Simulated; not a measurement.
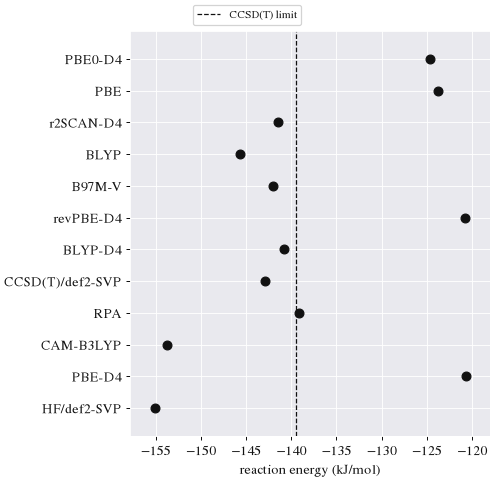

Electronic reaction energy of CH₇AlOSi (C[SiH2][AlH][OH]) + H₂O (O) → AlH₃O₂ ([OH][AlH][OH]) + CH₆Si (C[SiH3]) (SMILES in brackets) at several levels (functionals in def2-TZVPP unless a basis is named), isolated molecules at PBE0-D4 triple-zeta geometries, minima by their frequencies, no zero-point or thermal terms. The line is frozen-core CCSD(T) at the basis limit (MP2 extrapolated from triple and quadruple zeta, plus CCSD(T) less MP2 in a smaller set). RPA holds a correlation term that converges slowly with the basis, so part of the distance to the limit is basis error. No dispersion term is added to PBE, BLYP and CAM-B3LYP. The distance of CCSD(T)/def2-SVP and HF/def2-SVP to the limit includes basis error.

**What do zero-point energy and temperature add?**

Zero-point change −2.1 kJ/mol; at 298.15 K and 1 bar the CCSD(T) limit plus thermal terms gives an enthalpy of reaction of −145.7 and a free energy of −140.1 kJ/mol (harmonic PBE0-D4 modes, ideal gas).

**Which level comes closest to the line (CCSD(T) limit), and which misses most?**

Closest RPA (−139.2 kJ/mol), against −139.4 kJ/mol; farthest PBE-D4 (−120.7 kJ/mol).

Known limits of this run: one conformer of each flexible molecule.
